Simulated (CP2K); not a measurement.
# CH5BClNO (SMILES NB(Cl)CO): AM1

Aim: the vertical singlet–triplet gap of CH5BClNO at AM1, from 2 runs. 

Program for the calculation: CP2K 2026.2.

6 further runs of the same task are left out: 4 that didn't finish, 2 set aside as unsound or not needed.

## 1. The molecule

CH5BClNO has 10 atoms, charge 0, and is taken as a singlet. As SMILES, `NB(Cl)CO`. The shape is that of a PBE0-D4/def2-TZVP optimisation. This is a higher conformer, about 10 kJ/mol above the lowest found by a separate search.

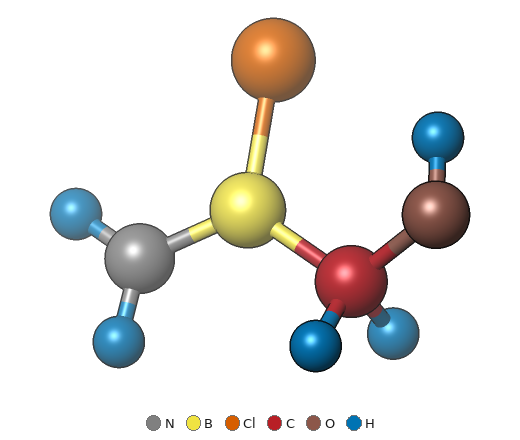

Viewed from a chosen angle; nitrogen grey, boron yellow, chlorine orange, carbon red, oxygen brown, hydrogen blue.

## 2. A single-point energy at AM1

Input file molecule.inp:

```
&GLOBAL
  PROJECT molecule
  RUN_TYPE ENERGY
  PRINT_LEVEL MEDIUM
&END GLOBAL

&FORCE_EVAL
  METHOD QS
  &DFT
    CHARGE 0
    MULTIPLICITY 1
    &QS
      METHOD AM1
      EPS_DEFAULT 1.0E-10
      &SE
        &COULOMB
          CUTOFF [angstrom] 50
          RC_RANGE [angstrom] 0
        &END COULOMB
        &EXCHANGE
          CUTOFF [angstrom] 50
          RC_RANGE [angstrom] 0
        &END EXCHANGE
      &END SE
    &END QS
    &POISSON
      PERIODIC NONE
      POISSON_SOLVER ANALYTIC
    &END POISSON
    ! self-consistent field
    &SCF
      SCF_GUESS ATOMIC
      EPS_SCF 1.0E-07
      MAX_SCF 150
      ADDED_MOS 8
      &DIAGONALIZATION
        ALGORITHM STANDARD
      &END DIAGONALIZATION
      &MIXING
        METHOD DIRECT_P_MIXING
        ALPHA 0.4
      &END MIXING
    &END SCF
    &PRINT
      &MOMENTS
        PERIODIC F
        REFERENCE COM
        MAX_MOMENT 1
      &END MOMENTS
      &MO ON
        ENERGIES T
        OCCUPATION_NUMBERS T
        NDIGITS 6
        &EACH
          QS_SCF 0
        &END EACH
        ADD_LAST NUMERIC
      &END MO
      &HIRSHFELD OFF
      &END HIRSHFELD
    &END PRINT
  &END DFT
  &SUBSYS
    &CELL
      ABC [angstrom] 20.3 19.2 18.7
      PERIODIC NONE
    &END CELL
    &COORD
      N     -1.481300     0.770100     0.263800
      B     -0.131200     0.458300     0.272600
      Cl     0.978400     1.531400     1.166200
      C      0.484800    -0.764800    -0.509200
      O      1.724500    -1.243900    -0.030200
      H     -1.860400     1.585400     0.713900
      H     -2.164100     0.196600    -0.201200
      H     -0.217400    -1.606600    -0.495200
      H      0.570000    -0.469000    -1.570200
      H      2.179800    -0.508700     0.392200
    &END COORD
    &TOPOLOGY
      &CENTER_COORDINATES
      &END CENTER_COORDINATES
    &END TOPOLOGY
  &END SUBSYS
&END FORCE_EVAL
```

Run with:

```bash
OMP_NUM_THREADS=1 cp2k.psmp molecule.inp > molecule.out
```

The log of the run:

```text
CP2K| version string:                                       CP2K version 2026.2
[...]
 GLOBAL| Method name                                                        CP2K
[...]
 GLOBAL| Run type                                                         ENERGY
[...]
                             - Atoms:                                         10
[...]
                             - Spherical basis functions:                     25
[...]
 Number of electrons:                                                         30
[...]
     1 P_Mix/Diag. 0.40E+00    0.0     0.73768125       -35.7833905008 -3.58E+01
[...]
    20 DIIS/Diag.  0.34E-07    0.0     0.00000005       -43.0297460894 -1.42E-14
  *** SCF run converged in    20 steps ***
  Core-core repulsion energy [eV]:                           2137.63410895398692
  Core Hamiltonian energy [eV]:                             -1902.87631624171104
  Two-electron integral energy [eV]:                        -2811.31346160265412
  Electronic energy [eV]:                                   -3308.53304704303810
  Total energy [eV]:                                        -1170.89893808905117
  Atomic reference energy [eV]:                              1165.55266071863571
  Heat of formation [kcal/mol]:                              -123.28809479115682
[...]
 SE_DIPOLE| Moment [Debye]          3.16317073      -0.71409128       0.87442287
 SE_DIPOLE| Derivative [a.u.]       0.00000000       0.00000000       0.00000000
 ENERGY| Total FORCE_EVAL ( QS ) energy [hartree]            -43.029746089408661
[...]
```

It took 0.22 s on 1 thread of Arm Neoverse V2, shared host.

## 3. The triplet, same level

Input file run.inp:

```
&GLOBAL
  PROJECT_NAME run
  RUN_TYPE ENERGY
  PRINT_LEVEL MEDIUM
&END GLOBAL

&FORCE_EVAL
  METHOD Quickstep
  &DFT
    MULTIPLICITY 3
    LSD T
    &QS
      METHOD AM1
      EPS_DEFAULT 1.0E-10
      &SE
        &COULOMB
          CUTOFF [angstrom] 50
          RC_RANGE [angstrom] 0
        &END COULOMB
        &EXCHANGE
          CUTOFF [angstrom] 50
          RC_RANGE [angstrom] 0
        &END EXCHANGE
      &END SE
    &END QS
    ! cluster boundary conditions
    &POISSON
      PERIODIC NONE
      POISSON_SOLVER ANALYTIC
    &END POISSON
    &SCF
      SCF_GUESS ATOMIC
      EPS_SCF 1.0E-07
      MAX_SCF 40
      &OT
        MINIMIZER CG
        PRECONDITIONER FULL_SINGLE_INVERSE
      &END OT
      &OUTER_SCF
        EPS_SCF 1.0E-07
        MAX_SCF 10
      &END OUTER_SCF
    &END SCF
    ! extra output
    &PRINT
      &MOMENTS
        PERIODIC F
        REFERENCE COM
        MAX_MOMENT 1
      &END MOMENTS
      &MO_CUBES
        NLUMO 3
        NHOMO -1
        WRITE_CUBE F
      &END MO_CUBES
      &HIRSHFELD OFF
      &END HIRSHFELD
    &END PRINT
  &END DFT
  &SUBSYS
    &CELL
      ABC 20.3 19.2 18.7
      PERIODIC NONE
    &END CELL
    &COORD
      N     -1.481300     0.770100     0.263800
      B     -0.131200     0.458300     0.272600
      Cl     0.978400     1.531400     1.166200
      C      0.484800    -0.764800    -0.509200
      O      1.724500    -1.243900    -0.030200
      H     -1.860400     1.585400     0.713900
      H     -2.164100     0.196600    -0.201200
      H     -0.217400    -1.606600    -0.495200
      H      0.570000    -0.469000    -1.570200
      H      2.179800    -0.508700     0.392200
    &END COORD
    &TOPOLOGY
      &CENTER_COORDINATES
      &END CENTER_COORDINATES
    &END TOPOLOGY
  &END SUBSYS
&END FORCE_EVAL
```

Run with:

```bash
OMP_NUM_THREADS=1 cp2k.psmp run.inp > run.out
```

The log of the run:

```text
CP2K| version string:                                       CP2K version 2026.2
[...]
 GLOBAL| Method name                                                        CP2K
[...]
 GLOBAL| Run type                                                         ENERGY
[...]
                             - Atoms:                                         10
[...]
                             - Spherical basis functions:                     25
[...]
 Number of electrons:                                                         16
[...]
     1 OT CG       0.80E-01    0.0     0.14994662       -37.0691169106 -3.71E+01
[...]
    10 OT CG       0.59E+00    0.0     0.00000010       -42.8755767973 -5.83E-12
  *** SCF run converged in    10 steps ***
  Core-core repulsion energy [eV]:                           2137.63410895398692
  Core Hamiltonian energy [eV]:                             -1885.08064562250843
  Two-electron integral energy [eV]:                        -2838.51448326744958
  Electronic energy [eV]:                                   -3304.33788725623299
  Total energy [eV]:                                        -1166.70377830224629
  Atomic reference energy [eV]:                              1165.55266071863571
  Heat of formation [kcal/mol]:                               -26.54540420017614
[...]
 SE_DIPOLE| Moment [Debye]          4.53944519      -1.05131236       0.88956128
 SE_DIPOLE| Derivative [a.u.]       0.00000000       0.00000000       0.00000000
 *** WARNING in qs_scf_post_se.F:140 :: Printing of MO cube files not ***
 *** implemented for Semi-Empirical method.                           ***
 ENERGY| Total FORCE_EVAL ( QS ) energy [hartree]            -42.875576797287408
[...]
```

It took 1.5 s on 1 thread of Arm Neoverse V2, shared host.

## 4. Summary of results

Level: AM1.

| quantity | value |
| --- | --- |
| singlet: total energy | -43.02975 Eh |
| singlet: dipole moment | 3.36 D |
| singlet: HOMO energy | -10.87 eV |
| singlet: LUMO energy | 1.04 eV |
| singlet: HOMO–LUMO gap | 11.91 eV |
| singlet: heat of formation | -123.3 kcal/mol |
| triplet: total energy | -42.87558 Eh |
| triplet: dipole moment | 4.74 D |
| triplet: heat of formation | -26.5 kcal/mol |
| vertical energy of the triplet above the singlet | 4.195 eV |

**Reading.** At this shape the triplet lies 4.20 eV (97 kcal/mol) above the singlet.
